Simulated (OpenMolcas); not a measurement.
**CH2BNS (BH2(NCS)), step by step**

Wanted: the energy (HF/ANO-RCC-MB), then a single-point energy (CASSCF(4,4)/ANO-RCC-VTZP), then a single-point energy (CASPT2[IPEA 0.5](4,4)/ANO-RCC-VTZP), then the energy (CASPT2[IPEA 0](4,4)/ANO-RCC-VTZP) of CH2BNS (BH2(NCS)). 

The results are computed with OpenMolcas 26.06.

1 further run of the same task is left out (it didn't finish).

## 1. The molecule

CH2BNS: 6 atoms, total charge 0, spin state singlet. SMILES: `[H]B([H])N=C=S`. Geometry: relaxed at GFN2-xTB.

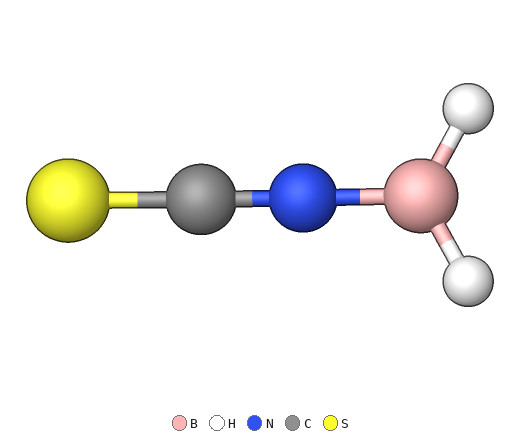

Viewed from a chosen angle; boron pink, hydrogen white, nitrogen blue, carbon grey, sulfur yellow.

## 2. A single-point energy at HF/ANO-RCC-MB (DKH2) (run 1)

The input, step1.inp:

```
&gateway
coord
6
bohr
B      1.09802536     1.89962829     0.00357158
H      3.30528217     1.83142807     0.10722306
H     -0.06196412     3.78081285    -0.06572467
N     -0.20609353    -0.35774405    -0.04901950
C     -1.32964910    -2.30903745    -0.02479321
S     -2.80560079    -4.84508771     0.02874273
basis = ANO-RCC-MB
group = NoSym
&seward
&scf
prorbitals = 1 1
```

Launch:

```
$ export MOLCAS_MEM=1860
$ pymolcas step1.inp > step1.log
```

Standard output:

```text
--- Start Module: gateway ---
[...]
--- Stop Module: gateway /rc=_RC_ALL_IS_WELL_ ---
--- Start Module: seward ---
[...]
      Basis functions           26
--- Stop Module: seward /rc=_RC_ALL_IS_WELL_ ---
[...]
--- Start Module: scf ---
[...]
       Convergence after  13 Iterations
[...]
::    Total SCF energy                               -516.6046533057
[...]
      Total spin, S                                     0.0000000000
[...]
      Total electronic charge=   36.000000
      Total            charge=   -0.000000
[...]
      Dipole Moment (debye):
      Origin of the operator (angstrom)=   -0.6945   -1.2004    0.0001
                   X=  6.4672E-01               Y=  1.1111E+00               Z= -2.4472E-03           Total=  1.2856E+00
      Quadrupole Moment (debye*angstrom):
[...]
--- Stop Module: scf /rc=_RC_ALL_IS_WELL_ ---
[...]
```

It took 2.3 s on 1 thread of Arm Neoverse V2, shared host; peak memory 0.38 GiB.

## 3. A single-point energy at CASSCF(4,4)/ANO-RCC-VTZP (DKH2, RICD fitting) (run 2)

The input, step2.input:

```
&gateway
 coord
 6
 bohr
 B      1.09802536     1.89962829     0.00357158
 H      3.30528217     1.83142807     0.10722306
 H     -0.06196412     3.78081285    -0.06572467
 N     -0.20609353    -0.35774405    -0.04901950
 C     -1.32964910    -2.30903745    -0.02479321
 S     -2.80560079    -4.84508771     0.02874273
 basis=ANO-RCC-MB
 group=NoSym

&seward

&rasscf
 fileorb=$CurrDir/step1.ScfOrb
 alter=2
 1 14 18
 1 20 21
 spin=1
 nactel=4 0 0
 inactive=16
 ras2=4
 orblisting=Nothing
>>> COPY $Project.RunFile RUNFIL1
>>> COPY $Project.RasOrb INPORB

&gateway
 coord
 6
 bohr
 B      1.09802536     1.89962829     0.00357158
 H      3.30528217     1.83142807     0.10722306
 H     -0.06196412     3.78081285    -0.06572467
 N     -0.20609353    -0.35774405    -0.04901950
 C     -1.32964910    -2.30903745    -0.02479321
 S     -2.80560079    -4.84508771     0.02874273
 basis=ANO-RCC-VTZP
 group=NoSym
 ricd

&seward
>>> COPY $Project.RunFile RUNFIL2

&expbas

&rasscf
 fileorb=$Project.ExpOrb
 spin=1
 nactel=4 0 0
 inactive=16
 ras2=4
 orblisting=NoCore
 orbappear=Compact
```

Launch:

```
$ export MOLCAS_MEM=1860
$ pymolcas step2.input > step2.log
```

Standard output:

```text
--- Start Module: gateway ---
[...]
--- Stop Module: gateway /rc=_RC_ALL_IS_WELL_ ---
[...]
      Basis functions           26
[...]
      Number of active orbitals                  4
[...]
      Spin quantum number                      0.0
[...]
      Active orbitals                            4
[...]
      Number of CSFs                            20
[...]
      Number of root(s) required                 1
[...]
      Convergence after 19 iterations
[...]
      printout of CI-coefficients larger than  0.05 for root  1
      energy=    -516.632354
      conf/sym  1111     Coeff  Weight
             1  2200  -0.98173 0.96380
             6  2020   0.07766 0.00603
            11  ud02   0.05057 0.00256
            12  0220   0.13649 0.01863
      Natural orbitals and occupation numbers for root  1
      sym 1:   1.952549   1.974440   0.056150   0.016860
      ************************************************************************************************************************
      *                                                    Final results                                                     *
[...]
::    RASSCF root number  1 Total energy:   -516.63235425
[...]
      Basis functions          152
[...]
--- Start Module: expbas ---
[...]
--- Stop Module: expbas /rc=_RC_ALL_IS_WELL_ ---
--- Start Module: rasscf ---
[...]
      Convergence after105 iterations
[...]
      Natural orbitals and occupation numbers for root  1
      sym 1:   1.965781   1.954928   0.034238   0.045053
      ************************************************************************************************************************
      *                                                    Final results                                                     *
[...]
::    RASSCF root number  1 Total energy:   -516.96442401
[...]
      Total electronic charge=   36.000000
      Total            charge=   -0.000000
[...]
      Dipole Moment (debye):
      Origin of the operator (angstrom)=   -0.6945   -1.2004    0.0001
                   X=  1.1699E+00               Y=  2.0186E+00               Z= -5.1196E-03           Total=  2.3332E+00
      Quadrupole Moment (debye*angstrom):
[...]
--- Stop Module: rasscf /rc=_RC_ALL_IS_WELL_ ---
[...]
```

Wall time 95 s (1 thread of Arm Neoverse V2, shared host); peak memory 0.38 GiB.

## 4. A single-point energy at CASPT2[IPEA 0.5](4,4)/ANO-RCC-VTZP (DKH2, RICD fitting, ipea shift 0.5 Eh, pt2 variant SS) (run 3)

The input, step3.inp:

```
&GATEWAY
  Coord
  6
  bohr
  B      1.09802536     1.89962829     0.00357158
  H      3.30528217     1.83142807     0.10722306
  H     -0.06196412     3.78081285    -0.06572467
  N     -0.20609353    -0.35774405    -0.04901950
  C     -1.32964910    -2.30903745    -0.02479321
  S     -2.80560079    -4.84508771     0.02874273
  Basis
  ANO-RCC-VTZP
  Group
  NoSym
  RICD

&SEWARD

&RASSCF
  FileOrb
  $CurrDir/step2.RasOrb
  Spin
  1
  Nactel
  4 0 0
  Inactive
  16
  Ras2
  4
  OrbListing
  NoCore
  OrbAppear
  Compact

&CASPT2
  IPEA
  0.5
  Imaginary
  0.2
```

Launch:

```
$ export MOLCAS_MEM=1860
$ pymolcas step3.inp > step3.log
```

Standard output:

```text
--- Start Module: gateway ---
[...]
--- Stop Module: gateway /rc=_RC_ALL_IS_WELL_ ---
[...]
      Basis functions          152
[...]
--- Start Module: rasscf ---
[...]
      Number of active orbitals                  4
[...]
      Spin quantum number                      0.0
[...]
      Active orbitals                            4
[...]
      Number of CSFs                            20
[...]
      Number of root(s) required                 1
[...]
      Convergence after  4 iterations
[...]
      printout of CI-coefficients larger than  0.05 for root  1
      energy=    -516.964424
      conf/sym  1111     Coeff  Weight
             1  2200   0.98029 0.96096
             8  2002  -0.11606 0.01347
            10  udud   0.08855 0.00784
            12  0220  -0.08975 0.00805
            15  uudd  -0.09300 0.00865
      Natural orbitals and occupation numbers for root  1
      sym 1:   1.965781   1.954928   0.034238   0.045053
      ************************************************************************************************************************
      *                                                    Final results                                                     *
[...]
::    RASSCF root number  1 Total energy:   -516.96442401
[...]
      Total electronic charge=   36.000000
      Total            charge=   -0.000000
[...]
      Dipole Moment (debye):
      Origin of the operator (angstrom)=   -0.6945   -1.2004    0.0001
                   X=  1.1699E+00               Y=  2.0187E+00               Z= -5.1149E-03           Total=  2.3332E+00
      Quadrupole Moment (debye*angstrom):
[...]
--- Stop Module: rasscf /rc=_RC_ALL_IS_WELL_ ---
[...]
--- Start Module: caspt2 ---
[...]
      E2 (Variational):          -0.5482866035
      Total energy:            -517.5127106156
[...]
      Reference weight:           0.83762
[...]
::    CASPT2 Root  1     Total energy:   -517.51271062
[...]
--- Stop Module: caspt2 /rc=_RC_ALL_IS_WELL_ ---
[...]
```

Wall time 19 s (1 thread of Arm Neoverse V2, shared host); peak memory 0.32 GiB.

## 5. The energy at CASPT2[IPEA 0](4,4)/ANO-RCC-VTZP (DKH2, RICD fitting, casscf solver Home, ipea shift 0 Eh, pt2 variant SS) (run 4)

The input, step4.inp:

```
* CH2BNS CASPT2
>>> EXPORT MOLCAS_PRINT=2

&GATEWAY
  COORD
  6
  bohr
  B      1.09802536     1.89962829     0.00357158
  H      3.30528217     1.83142807     0.10722306
  H     -0.06196412     3.78081285    -0.06572467
  N     -0.20609353    -0.35774405    -0.04901950
  C     -1.32964910    -2.30903745    -0.02479321
  S     -2.80560079    -4.84508771     0.02874273
  BASIS
  ANO-RCC-VTZP
  GROUP
  NoSym
  RICD

&SEWARD

&RASSCF
  FILEORB
  $CurrDir/step2.RasOrb
  SPIN
  1
  NACTEL
  4 0 0
  INACTIVE
  16
  RAS2
  4
  HOME
  ORBLISTING
  NoCore
  ORBAPPEAR
  Compact

&CASPT2
  IPEA
  0
  IMAGINARY
  0.3
```

Launch:

```
$ export MOLCAS_MEM=1860
$ pymolcas step4.inp > step4.log
```

Standard output:

```text
--- Start Module: gateway ---
[...]
--- Stop Module: gateway /rc=_RC_ALL_IS_WELL_ ---
[...]
      Basis functions          152
[...]
--- Start Module: rasscf ---
[...]
      Number of active orbitals                  4
[...]
      Spin quantum number                      0.0
[...]
      Active orbitals                            4
[...]
      Number of CSFs                            20
[...]
      Number of root(s) required                 1
[...]
      Convergence after  4 iterations
[...]
      printout of CI-coefficients larger than  0.05 for root  1
      energy=    -516.964424
      conf/sym  1111     Coeff  Weight
             1  2200   0.98029 0.96096
             8  2002  -0.11606 0.01347
            10  udud   0.08855 0.00784
            12  0220  -0.08975 0.00805
            15  uudd  -0.09300 0.00865
      Natural orbitals and occupation numbers for root  1
      sym 1:   1.965781   1.954928   0.034238   0.045053
      ************************************************************************************************************************
      *                                                    Final results                                                     *
[...]
::    RASSCF root number  1 Total energy:   -516.96442401
[...]
      Total electronic charge=   36.000000
      Total            charge=   -0.000000
[...]
      Dipole Moment (debye):
      Origin of the operator (angstrom)=   -0.6945   -1.2004    0.0001
                   X=  1.1699E+00               Y=  2.0187E+00               Z= -5.1149E-03           Total=  2.3332E+00
      Quadrupole Moment (debye*angstrom):
[...]
--- Stop Module: rasscf /rc=_RC_ALL_IS_WELL_ ---
[...]
--- Start Module: caspt2 ---
[...]
      E2 (Variational):          -0.5507112978
      Total energy:            -517.5151353099
[...]
      Reference weight:           0.83899
[...]
::    CASPT2 Root  1     Total energy:   -517.51513531
[...]
--- Stop Module: caspt2 /rc=_RC_ALL_IS_WELL_ ---
[...]
```

It took 20 s on 1 thread of Arm Neoverse V2, shared host; peak memory 0.32 GiB.

## 6. What came out

| quantity | value |
| --- | --- |
| run 1, HF/ANO-RCC-MB: total energy | -516.60465 Eh |
| run 1, HF/ANO-RCC-MB: dipole moment | 1.29 D |
| run 1, HF/ANO-RCC-MB: HOMO energy | -10.88 eV |
| run 1, HF/ANO-RCC-MB: LUMO energy | 0.04 eV |
| run 1, HF/ANO-RCC-MB: HOMO–LUMO gap | 10.92 eV |
| run 2, CASSCF(4,4)/ANO-RCC-VTZP: total energy | -516.96442 Eh |
| run 2, CASSCF(4,4)/ANO-RCC-VTZP: dipole moment (CASSCF density) | 2.33 D |
| run 3, CASPT2[IPEA 0.5](4,4)/ANO-RCC-VTZP: total energy | -517.51271 Eh |
| run 3, CASPT2[IPEA 0.5](4,4)/ANO-RCC-VTZP: dipole moment (CASSCF density) | 2.33 D |
| run 4, CASPT2[IPEA 0](4,4)/ANO-RCC-VTZP: total energy | -517.51514 Eh |
| run 4, CASPT2[IPEA 0](4,4)/ANO-RCC-VTZP: dipole moment (CASSCF density) | 2.33 D |

Mulliken charges (run 1, HF/ANO-RCC-MB) run from -0.39 on N4 to +0.18 on B1; they depend strongly on the basis. Mulliken charges (run 2, CASSCF(4,4)/ANO-RCC-VTZP) run from -0.52 on S6 to +0.55 on N4; they depend strongly on the basis.
